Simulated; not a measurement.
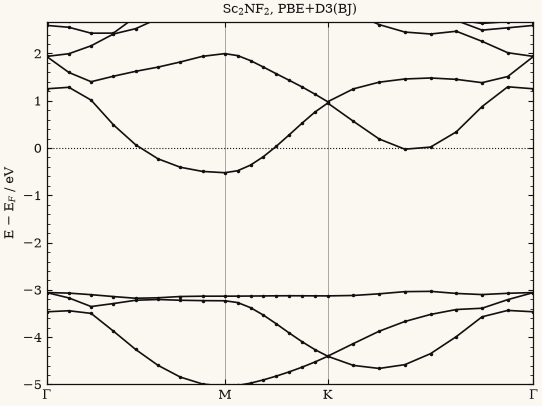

Band structure. Energies are counted from the Fermi level.

System: Sc$_{2}$NF$_{2}$ (slab), 5 atoms in the cell, M2XT2-hcp type, in a field of 0.2 V/Å along the normal.

Method: DFT PBE+D3(BJ), scalar-relativistic, plane waves, PAW, no spin polarisation, 15×15×1 k mesh, 420 eV cutoff, Gaussian smearing of 0.1 eV.

Does this material conduct, going by its bands?

Answer. A metal: 1 band crosses the Fermi level along this path.

Which levels at Γ lie nearest to the Fermi level?

Answer. At Γ the nearest levels lie 3.06 eV below and 1.25 eV above the Fermi level.

The electron count is odd and the run has no spin polarisation, so a magnetic state may lie lower.

Cost: the PBE+D3(BJ) single point behind this (5 atoms in its input) took 30 s of wall time on one thread (processor not recorded). The program was a development build.
